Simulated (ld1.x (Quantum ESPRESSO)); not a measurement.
**Pseudopotential generation for indium: PAW, PBE**

Aim: build the potential from the settings below, then test how well it stands in for the atom: other configurations, scattering, ghost states and the plane-wave cutoff that it needs.

Method: ld1.x (Quantum ESPRESSO) 7.5, PBE, scalar-relativistic.

### Step 1. The atom and the settings

Typed settings, in words:

```
element                 : indium (In, Z = 49)
type                    : PAW
frozen core             : [Ar] 3d10
valence charge          : 21
reference configuration : 4s2 4p6 4d10 5s1.75 5p1.25
partial waves           : 4s (bound): rcut 1.10, rcutus 1.35 bohr; 5s (bound): rcut 1.10, rcutus 1.35 bohr; 4p (bound): rcut 1.20, rcutus 1.35 bohr; 5p (bound): rcut 1.20, rcutus 1.35 bohr; 4d (bound): rcut 1.00, rcutus 1.15 bohr; 4d channel at 1.5 Ry: rcut 1.00, rcutus 1.15 bohr
local potential         : all-electron potential smoothed inside 1.20 bohr (lloc = -2)
core correction         : Bessel-smoothed model core inside 1.20 bohr
augmentation charge     : PSQ, inside the norm-conserving radii
```

The nodes and maxima of the atom's own shells, from an earlier all-electron run, set the scale for the radii.

All-electron outer shells of the reference configuration (PBE, scalar-relativistic, ld1.x):

```tsv
shell	level (eV)	outermost node (bohr)	outermost maximum (bohr)
3p	-649.57	0.14	0.31
3d	-433.14	–	0.26
4s	-120.10	0.41	0.77
4p	-78.57	0.42	0.82
4d	-19.05	0.40	0.94
5s	-8.47	1.02	2.16
5p	-2.70	1.14	2.85
```

### Step 2. Generation

In.in reads:

```
 &input
   title='In', zed=49., rel=1, dft='PBE', iswitch=3,
   config='[Kr] 4d10 5s1.75 5p1.25',
   nld=3, rlderiv=1.50, eminld=-11.0, emaxld=5.0, deld=0.04
 /
 &inputp
   pseudotype=3, lpaw=.true., tm=.true., lloc=-2, rcloc=1.20,
   nlcc=.true., new_core_ps=.true., rcore=1.20,
   which_augfun='PSQ', rmatch_augfun_nc=.true.,
   file_pseudopw='In.UPF', file_wfcaegen='ae.wfc', file_wfcncgen='nc.wfc', file_beta='beta', file_chi='chi', file_wfcusgen='us.wfc'
 /
6
4S  1  0   2.00   0.00  1.10  1.35  0.0
5S  2  0   1.75   0.00  1.10  1.35  0.0
4P  2  1   6.00   0.00  1.20  1.35  0.0
5P  3  1   1.25   0.00  1.20  1.35  0.0
4D  3  2  10.00   0.00  1.00  1.15  0.0
4D  3  2   0.00   1.50  1.00  1.15  0.0
 &test
   configts(1)='4s2 4p6 4d10 5s1.75 5p1.25'
 /
```

Command:

```
$ ld1.x < In.in > In.out
```

The output, In.out (without the banner and most projector matrices):

```text
     Program LD1 v.7.5
     --------------------------- All-electron run ----------------------------

     In
     scalar relativistic calculation

     atomic number is 49.00
     dft =PBE   lsd =0 sic =0 latt =0  beta=0.20 tr2=1.0E-14
     Exchange-correlation= PBE
                           (   1   4   3   4   0   0   0)
     mesh =1241 r(mesh) = 100.30140 a.u. xmin = -7.00 dx = 0.01250
     1 Ry =  13.60569312 eV, c = 137.03599908

     n l     nl                  e(Ry)          e(Ha)          e(eV)
     1 0     1S 1( 2.00)     -2039.9422     -1019.9711    -27754.8277
     2 0     2S 1( 2.00)      -305.4652      -152.7326     -4156.0652
     2 1     2P 1( 6.00)      -274.1689      -137.0844     -3730.2578
     3 0     3S 1( 2.00)       -57.9905       -28.9953      -789.0010
     3 1     3P 1( 6.00)       -47.7424       -23.8712      -649.5679
     4 0     4S 1( 2.00)        -8.8270        -4.4135      -120.0975
     4 1     4P 1( 6.00)        -5.7747        -2.8873       -78.5683
     3 2     3D 1(10.00)       -31.8355       -15.9178      -433.1441
     4 2     4D 1(10.00)        -1.3998        -0.6999       -19.0459
     5 0     5S 1( 1.75)        -0.6228        -0.3114        -8.4737
     5 1     5P 1( 1.25)        -0.1987        -0.0993        -2.7034

     final scf error:  4.0E-15 reached in  26 iterations

     Etot =  -11763.172775 Ry,   -5881.586388 Ha, -160046.118932 eV

     Ekin =   12260.981951 Ry,    6130.490975 Ha,  166819.157811 eV
     Encl =  -28441.313807 Ry,  -14220.656903 Ha, -386963.787669 eV
     Eh   =    4736.123513 Ry,    2368.061757 Ha,   64438.243114 eV
     Exc  =    -318.964433 Ry,    -159.482216 Ha,   -4339.732187 eV

     normalization and overlap integrals

     s(1S/1S) =  1.000000  <r> =   0.0297  <r2> =    0.0012  r(max) =   0.0192
     s(2S/2S) =  1.000000  <r> =   0.1285  <r2> =    0.0195  r(max) =   0.1090
     s(2P/2P) =  1.000000  <r> =   0.1122  <r2> =    0.0154  r(max) =   0.0870
     s(3S/3S) =  1.000000  <r> =   0.3486  <r2> =    0.1390  r(max) =   0.3153
     s(3P/3P) =  1.000000  <r> =   0.3471  <r2> =    0.1399  r(max) =   0.3075
     s(4S/4S) =  1.000000  <r> =   0.8480  <r2> =    0.8143  r(max) =   0.7658
     s(4P/4P) =  1.000000  <r> =   0.9218  <r2> =    0.9724  r(max) =   0.8152
     s(3D/3D) =  1.000000  <r> =   0.3243  <r2> =    0.1250  r(max) =   0.2581
     s(4D/4D) =  1.000000  <r> =   1.1813  <r2> =    1.6775  r(max) =   0.9354
     s(5S/5S) =  1.000000  <r> =   2.5962  <r2> =    7.7456  r(max) =   2.1612
     s(5P/5P) =  1.000000  <r> =   3.6861  <r2> =   16.1062  r(max) =   2.8453

     ------------------------ End of All-electron run ------------------------

     --------------------- Generating PAW atomic setup --------------------

      Generating local potential from pseudized AE potential:
      Matching radius rcloc =   1.2000
      Enforcing V''(0)=0 (lloc=-2)

      Local pseudo, rcloc= 1.201 Estimated cut-off energy=    22.18 Ry

      Computing core charge for nlcc:

       r > 1.20 : true rho core
      Core charge pseudized with two Bessel functions
      Integrated core pseudo-charge :   0.21
      Wfc-us  4S rcutus= 1.361  Estimated cut-off energy=    29.77 Ry
      Wfc-us  5S rcutus= 1.361  Estimated cut-off energy=    59.88 Ry
      Wfc-us  4P rcutus= 1.361  Estimated cut-off energy=    45.58 Ry
      Wfc-us  5P rcutus= 1.361  Estimated cut-off energy=    82.16 Ry
      Wfc-us  4D rcutus= 1.142  Estimated cut-off energy=    87.17 Ry
      Wfc-us  4D rcutus= 1.142  Estimated cut-off energy=    96.81 Ry

     Required augmentation: PSQ   radius:    1.350000

     Q pseudized with Bessel functions
     Expected ecutrho=     440.6178 due to l1=  1   l2=  2

     Estimated PAW energy = -658.079989 Ryd

     The PAW screened D coefficients
     8.21809     3.96614     0.00000     0.00000     0.00000     0.00000
     3.96614     1.49298     0.00000     0.00000     0.00000     0.00000
     0.00000     0.00000    -0.70662     0.22582     0.00000     0.00000
     0.00000     0.00000     0.22582    -0.05247     0.00000     0.00000
     0.00000     0.00000     0.00000     0.00000    -1.70400    -1.30438
     0.00000     0.00000     0.00000     0.00000    -1.30438    -0.98343

     The PAW descreened D coefficients (US)
    -2.18692    -2.14285     0.00000     0.00000     0.00000     0.00000
    -2.14285    -1.45322     0.00000     0.00000     0.00000     0.00000
     0.00000     0.00000    -1.09353    -1.03857     0.00000     0.00000
     0.00000     0.00000    -1.03857    -0.79703     0.00000     0.00000
     0.00000     0.00000     0.00000     0.00000    -1.53019    -1.12009
     0.00000     0.00000     0.00000     0.00000    -1.12009    -0.79878

     ------------------- End of pseudopotential generation -------------------

     [... the all-electron block is printed once more ...]


     Computing logarithmic derivative in   1.49474
     Computing logarithmic derivative in   1.49474
     Computing the partial wave expansion
     R is outside the sphere for l=    0 j= 0.00
     R is outside the sphere for l=    0 j= 0.00
     R is outside the sphere for l=    1 j= 0.00
     R is outside the sphere for l=    1 j= 0.00
     R is outside the sphere for l=    2 j= 0.00
     R is outside the sphere for l=    2 j= 0.00

     ---------------------- Testing the pseudopotential ----------------------

     In
     scalar relativistic calculation

     atomic number is 49.00   valence charge is 21.00
     dft = SLA  PW   PBX  PBC   lsd =0 sic =0 latt =0  beta=0.20 tr2=1.0E-14
     mesh =1241 r(mesh) = 100.30140 xmin = -7.00 dx = 0.01250

     n l     nl             e AE (Ry)        e PS (Ry)    De AE-PS (Ry)
     1 0     4S   1( 2.00)       -8.82701       -8.82687       -0.00014
     2 1     4P   1( 6.00)       -5.77466       -5.77455       -0.00012
     3 2     4D   1(10.00)       -1.39985       -1.39978       -0.00006
     2 0     5S   1( 1.75)       -0.62281       -0.62278       -0.00002
     3 1     5P   1( 1.25)       -0.19870       -0.19869       -0.00001

     eps = 5.0E-16  iter =  9

     Etot =  -11763.172775 Ry,   -5881.586388 Ha, -160046.118932 eV
     Etotps =  -658.080115 Ry,    -329.040057 Ha,   -8953.636094 eV

     Ekin =     499.900019 Ry,     249.950009 Ha,    6801.486248 eV
     Encl =   -1162.689081 Ry,    -581.344541 Ha,  -15819.190834 eV
     Ehrt =     323.673266 Ry,     161.836633 Ha,    4403.799125 eV
     Ecxc =    -318.964318 Ry,    -159.482159 Ha,   -4339.730633 eV
     (Ecc =      -0.169409 Ry,      -0.084705 Ha,      -2.304930 eV)

     ---------------------- End of pseudopotential test ----------------------
```

It took 2.8 s on 1 thread of Neoverse-V2, shared host. This counts the later configuration tests of the new file too.

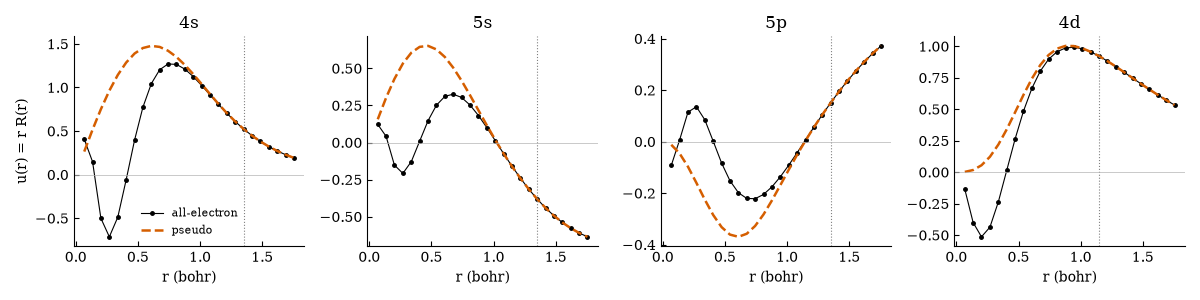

Bound waves of the atom and their pseudo partners (4s, 5s, 5p, 4d), with the matching radii dotted. The curves join 26 sampled radii, too few to resolve the innermost nodes.

### Step 3. Configuration tests

In.test.in reads:

```
 &input
   title='In', zed=49., rel=1, dft='PBE', iswitch=2,
   config='[Kr] 4d10 5s1.75 5p1.25'
 /
 &test
   file_pseudo='In.UPF', nconf=8,
   configts(1)='4s2 4p6 4d10 5s1.75 5p1.25',
   configts(2)='4s2 4p6 4d10 5s2 5p1',
   configts(3)='4s2 4p6 4d10 5s2 5p0',
   configts(4)='4s2 4p6 4d10 5s1 5p0',
   configts(5)='4s2 4p6 4d9 5s2 5p1',
   configts(6)='4s2 4p5 4d10 5s2 5p1',
   configts(7)='4s2 4p6 4d10 5s1 5p2',
   configts(8)='4s2 4p6 4d10 5s1 5p1'
 /
```

Command:

```
$ ld1.x < In.test.in > In.test.out
```

In.test.out, the pseudopotential blocks:

```text
     ---------------------- Testing the pseudopotential ----------------------

     In
     scalar relativistic calculation

     atomic number is 49.00   valence charge is 21.00
     dft =SLA  PW   PBX  PBC   lsd =0 sic =0 latt =0  beta=0.20 tr2=1.0E-14
     mesh =1241 r(mesh) = 100.30140 xmin = -7.00 dx = 0.01250

     n l     nl             e AE (Ry)        e PS (Ry)    De AE-PS (Ry)
     1 0     4S   1( 2.00)       -8.82701       -8.82687       -0.00014
     2 1     4P   1( 6.00)       -5.77466       -5.77455       -0.00012
     3 2     4D   1(10.00)       -1.39985       -1.39978       -0.00006
     2 0     5S   1( 1.75)       -0.62281       -0.62278       -0.00002
     3 1     5P   1( 1.25)       -0.19870       -0.19869       -0.00001

     eps = 4.9E-16  iter =  9

     Etot =  -11763.172776 Ry,   -5881.586388 Ha, -160046.118937 eV
     Etotps =  -658.080115 Ry,    -329.040057 Ha,   -8953.636094 eV

     Ekin =     499.900019 Ry,     249.950009 Ha,    6801.486248 eV
     Encl =   -1162.689081 Ry,    -581.344541 Ha,  -15819.190835 eV
     Ehrt =     323.673266 Ry,     161.836633 Ha,    4403.799125 eV
     Ecxc =    -318.964318 Ry,    -159.482159 Ha,   -4339.730633 eV
     (Ecc =      -0.169409 Ry,      -0.084705 Ha,      -2.304930 eV)

     ---------------------- End of pseudopotential test ----------------------

     ---------------------- Testing the pseudopotential ----------------------

     In
     [...]
     n l     nl             e AE (Ry)        e PS (Ry)    De AE-PS (Ry)
     1 0     4S   1( 2.00)       -8.79479       -8.79462       -0.00017
     2 1     4P   1( 6.00)       -5.74245       -5.74230       -0.00015
     3 2     4D   1(10.00)       -1.36879       -1.36870       -0.00008
     2 0     5S   1( 2.00)       -0.60349       -0.60347       -0.00003
     3 1     5P   1( 1.00)       -0.18511       -0.18509       -0.00001

     eps = 3.5E-15  iter = 11

     Etot =  -11763.278081 Ry,   -5881.639040 Ha, -160047.551690 eV
     Etotps =  -658.185430 Ry,    -329.092715 Ha,   -8955.068977 eV
     dEtot_ae =      -0.105305 Ry
     dEtot_ps =      -0.105315 Ry,   Delta E=       0.000010 Ry

     [...]
     ---------------------- End of pseudopotential test ----------------------

     ---------------------- Testing the pseudopotential ----------------------

     In
     [...]
     n l     nl             e AE (Ry)        e PS (Ry)    De AE-PS (Ry)
     1 0     4S   1( 2.00)       -9.34337       -9.34332       -0.00006
     2 1     4P   1( 6.00)       -6.29136       -6.29133       -0.00003
     3 2     4D   1(10.00)       -1.91631       -1.91635        0.00004
     2 0     5S   1( 2.00)       -1.09694       -1.09691       -0.00003
     3 1     5P   1( 0.00)       -0.61969       -0.61966       -0.00003

     eps = 7.4E-15  iter = 14

     Etot =  -11762.883901 Ry,   -5881.441951 Ha, -160042.188603 eV
     Etotps =  -657.791176 Ry,    -328.895588 Ha,   -8949.704877 eV
     dEtot_ae =       0.288874 Ry
     dEtot_ps =       0.288939 Ry,   Delta E=      -0.000065 Ry

     [...]
     ---------------------- End of pseudopotential test ----------------------

     ---------------------- Testing the pseudopotential ----------------------

     In
     [...]
     n l     nl             e AE (Ry)        e PS (Ry)    De AE-PS (Ry)
     1 0     4S   1( 2.00)      -10.12208      -10.12227        0.00019
     2 1     4P   1( 6.00)       -7.06995       -7.07015        0.00019
     3 2     4D   1(10.00)       -2.68486       -2.68509        0.00022
     2 0     5S   1( 1.00)       -1.73982       -1.73979       -0.00003
     3 1     5P   1( 0.00)       -1.19185       -1.19182       -0.00002

     eps = 8.2E-15  iter = 16

     Etot =  -11761.470178 Ry,   -5880.735089 Ha, -160022.953921 eV
     Etotps =  -656.377222 Ry,    -328.188611 Ha,   -8930.467051 eV
     dEtot_ae =       1.702597 Ry
     dEtot_ps =       1.702893 Ry,   Delta E=      -0.000296 Ry

     [...]
     ---------------------- End of pseudopotential test ----------------------

     ---------------------- Testing the pseudopotential ----------------------

     In
     [...]
     n l     nl             e AE (Ry)        e PS (Ry)    De AE-PS (Ry)
     1 0     4S   1( 2.00)       -9.86194       -9.86359        0.00166
     2 1     4P   1( 6.00)       -6.79141       -6.79255        0.00115
     3 2     4D   1( 9.00)       -2.35305       -2.35325        0.00020
     2 0     5S   1( 2.00)       -1.27855       -1.27867        0.00013
     3 1     5P   1( 1.00)       -0.74467       -0.74511        0.00044

     eps = 5.9E-15  iter = 25

     Etot =  -11761.432155 Ry,   -5880.716077 Ha, -160022.436583 eV
     Etotps =  -656.339134 Ry,    -328.169567 Ha,   -8929.948844 eV
     dEtot_ae =       1.740621 Ry
     dEtot_ps =       1.740981 Ry,   Delta E=      -0.000360 Ry

     [...]
     ---------------------- End of pseudopotential test ----------------------

     ---------------------- Testing the pseudopotential ----------------------

     In
     [...]
     n l     nl             e AE (Ry)        e PS (Ry)    De AE-PS (Ry)
     1 0     4S   1( 2.00)       -9.96024       -9.96303        0.00279
     2 1     4P   1( 5.00)       -6.88032       -6.88278        0.00246
     3 2     4D   1(10.00)       -2.41876       -2.42037        0.00161
     2 0     5S   1( 2.00)       -1.28665       -1.28659       -0.00006
     3 1     5P   1( 1.00)       -0.74777       -0.74815        0.00038

     eps = 2.0E-15  iter = 23

     Etot =  -11756.985579 Ry,   -5878.492790 Ha, -159961.937845 eV
     Etotps =  -651.888170 Ry,    -325.944085 Ha,   -8869.390398 eV
     dEtot_ae =       6.187196 Ry
     dEtot_ps =       6.191944 Ry,   Delta E=      -0.004748 Ry

     [...]
     ---------------------- End of pseudopotential test ----------------------

     ---------------------- Testing the pseudopotential ----------------------

     In
     [...]
     n l     nl             e AE (Ry)        e PS (Ry)    De AE-PS (Ry)
     1 0     4S   1( 2.00)       -8.91845       -8.91835       -0.00010
     2 1     4P   1( 6.00)       -5.86606       -5.86598       -0.00008
     3 2     4D   1(10.00)       -1.48767       -1.48762       -0.00005
     2 0     5S   1( 1.00)       -0.67620       -0.67618       -0.00002
     3 1     5P   1( 2.00)       -0.23658       -0.23657       -0.00001

     eps = 2.8E-15  iter = 11

     Etot =  -11762.848787 Ry,   -5881.424393 Ha, -160041.710847 eV
     Etotps =  -657.756088 Ry,    -328.878044 Ha,   -8949.227479 eV
     dEtot_ae =       0.323989 Ry
     dEtot_ps =       0.324027 Ry,   Delta E=      -0.000039 Ry

     [...]
     ---------------------- End of pseudopotential test ----------------------

     ---------------------- Testing the pseudopotential ----------------------

     In
     [...]
     n l     nl             e AE (Ry)        e PS (Ry)    De AE-PS (Ry)
     1 0     4S   1( 2.00)       -9.46374       -9.46372       -0.00003
     2 1     4P   1( 6.00)       -6.41155       -6.41154       -0.00001
     3 2     4D   1(10.00)       -2.03142       -2.03145        0.00004
     2 0     5S   1( 1.00)       -1.16920       -1.16917       -0.00002
     3 1     5P   1( 1.00)       -0.67724       -0.67722       -0.00002

     eps = 4.0E-15  iter = 11

     Etot =  -11762.399329 Ry,   -5881.199664 Ha, -160035.595654 eV
     Etotps =  -657.306553 Ry,    -328.653276 Ha,   -8943.111243 eV
     dEtot_ae =       0.773447 Ry
     dEtot_ps =       0.773562 Ry,   Delta E=      -0.000115 Ry

     [...]
     ---------------------- End of pseudopotential test ----------------------
```

Excitation and ionisation energies from 4s2 4p6 4d10 5s1.75 5p1.25, with the error of the potential. The frozen-core shift comes from a second all-electron run, not shown, with the core orbitals held at their reference shape; it is that run's ΔE less the relaxed one.

```tsv
valence configuration	charge	ΔE all-electron (eV)	error AE − PS (meV)	frozen-core shift (meV)
4s2 4p6 4d10 5s2 5p1	0	-1.433	+0.1	-0.2
4s2 4p6 4d10 5s2 5p0	+1	3.930	-0.9	+1.0
4s2 4p6 4d10 5s1 5p0	+2	23.165	-4.0	+3.9
4s2 4p6 4d9 5s2 5p1	+1	23.682	-4.9	-3.9
4s2 4p5 4d10 5s2 5p1	+1	84.181	-65	+37
4s2 4p6 4d10 5s1 5p2	0	4.408	-0.5	+0.5
4s2 4p6 4d10 5s1 5p1	+1	10.523	-1.6	+1.5
```

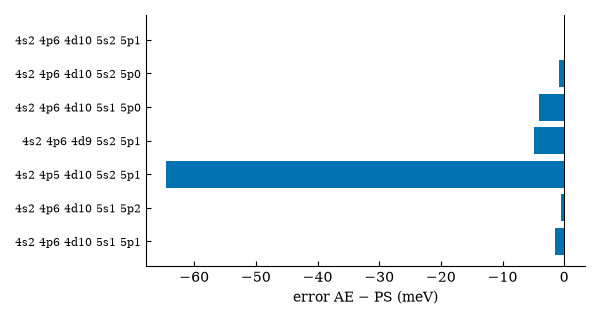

Error of the potential in each test configuration.

### Step 4. Scattering by logarithmic derivatives

Taken from the files of the generation run. The phase is arctan(r·u′/u) with u = r·R, unwrapped, with energies in Ry. A pole is an energy at which the radial function vanishes at the test radius. The pseudo phase is shifted by a multiple of π to meet the all-electron one at the reference energy. Levels narrower than the energy grid can be missing from the poles. Left out: s, where the overlap operator is not positive , so their phases aren't trusted. The last column is the largest difference on the grid between −1 and +1 Ry.

| channel | radius (bohr) | reference (Ry) | poles AE | poles PS | window around the reference with phases within 0.05 rad (Ry) | largest difference near zero (rad) |
| --- | --- | --- | --- | --- | --- | --- |
| p | 1.50 | -0.20 | -4.58 | -4.58 | below 4.4 | 0.000 |
| d | 1.50 | -1.40 | 0.86 | 0.86 | the whole range | 0.000 |

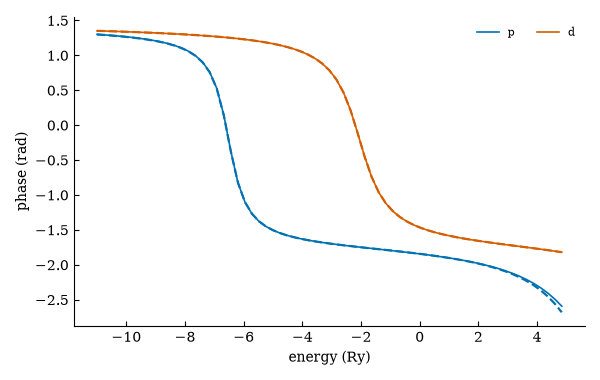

Phases by channel: all-electron solid, pseudo dashed.

### Step 5. Plane-wave convergence, by spherical Bessel functions

This step uses the generator's waves and projectors in a separate script. Basis: spherical Bessel functions vanishing at 20 bohr, q² up to the cutoff; potential fixed at the reference.

No cutoffs are read. The overlap operator is not positive in s (lowest eigenvalue -1.000), so the test is not defined there. The ghost test is not conclusive.

### Step 6. What came out

```
                                                quantity                              value
                                                 cutoffs                     not determined
                                            bound ghosts                     not determined
                            largest test error (AE − PS)  -65 meV, for 4s2 4p5 4d10 5s2 5p1
largest phase difference near zero energy, channels read                          0.000 rad
         lowest eigenvalue of the overlap (Bessel basis)                         -1.000 (s)
               density cutoff estimated by the generator                             441 Ry
```

The overlap operator is not positive definite in s, so a plane-wave run would break down once the basis is large enough. By total energies transferability is fair: the largest error is 65 meV on 84.2 eV, for 4s2 4p5 4d10 5s2 5p1. That test lies far up in energy; among those under 40 eV, nearer to bonding, the largest error is 4.9 meV. No cutoffs are read. Ghosts could not be judged. Near zero energy the phases of the channels with partial waves that could be evaluated agree within 0.001 rad. These are tests on the free atom; a crystal test is still owed.
